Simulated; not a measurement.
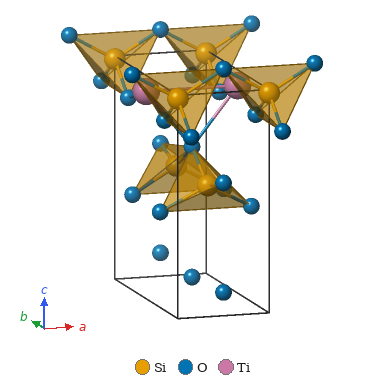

System: TiSi₃O₈, space group Pmm2 (No. 25) (cell built by us, not taken from a database). The picture shows the cell.

Starting cell:
```
CELL_PARAMETERS angstrom
2.88587 0.00000 0.00000
0.00000 6.26194 0.00000
0.00000 0.00000 6.86943
ATOMIC_POSITIONS crystal
Si 0.00000 0.00000 0.98550
Si 0.50000 0.25169 0.53873
O 0.50000 0.00000 0.59464
O 0.50000 0.00000 0.10468
O 0.00000 0.28122 0.42799
O 0.00000 0.21281 0.85005
Ti 0.00000 0.50000 0.92891
Si 0.50000 0.74831 0.53873
O 0.50000 0.50000 0.66818
O 0.50000 0.50000 0.08455
O 0.00000 0.71878 0.42799
O 0.00000 0.78719 0.85005
```

Method: Born effective charges by linear response at the zone centre, in units of the proton charge, Cartesian axes of the given cell; DFT, r2SCAN, plane waves, PAW. Level: r2SCAN, no spin polarisation.

```csv
setting,value
periodic directions,3
potentials,PAW
wave cutoff,500 eV
k mesh,8×4×4
```

Predict the mean Born effective charge of each atom. The cases: Si 1; Si 2; O 1; O 2; O 3; O 4; Ti; Si 3; O 5; O 6; O 7; O 8.

The largest in size is that of Ti, 4.56 e, and the charges add up to 0.00 e. Ti is the most anisotropic: its diagonal components run from 2.42 to 6.58 e.

```
atom  mean Born effective charge (e)  Born charge xx (e)  Born charge zz (e)
Si 1                            3.63               3.810               2.522
Si 2                            3.66               4.002               2.974
 O 1                           -1.89              -1.367              -1.119
 O 2                           -1.77              -2.480              -1.357
 O 3                           -1.73              -2.473              -1.403
 O 4                           -2.11              -1.458              -1.374
  Ti                            4.56               6.582               2.418
Si 3                            3.66               4.002               2.974
 O 5                           -1.88              -1.838              -1.626
 O 6                           -2.30              -4.849              -1.232
 O 7                           -1.73              -2.473              -1.403
 O 8                           -2.11              -1.458              -1.374
```

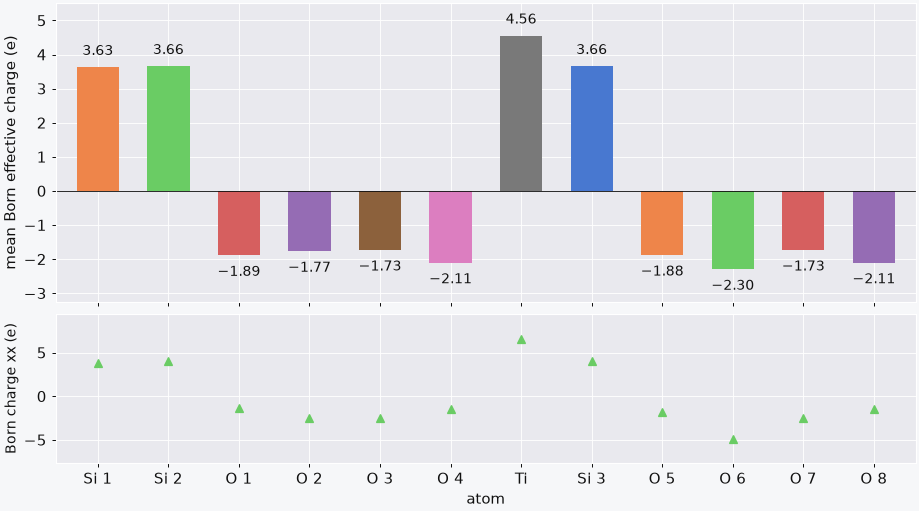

Note: empty bands loosely converged; reference bands not vouched for.

Time and hardware: the run behind this (12 atoms in its input) took 39 s (wall time) on one NVIDIA H100 GPU, with 2 threads of AMD EPYC 7R13 (Zen 3). The host was shared, and the program was a development build.
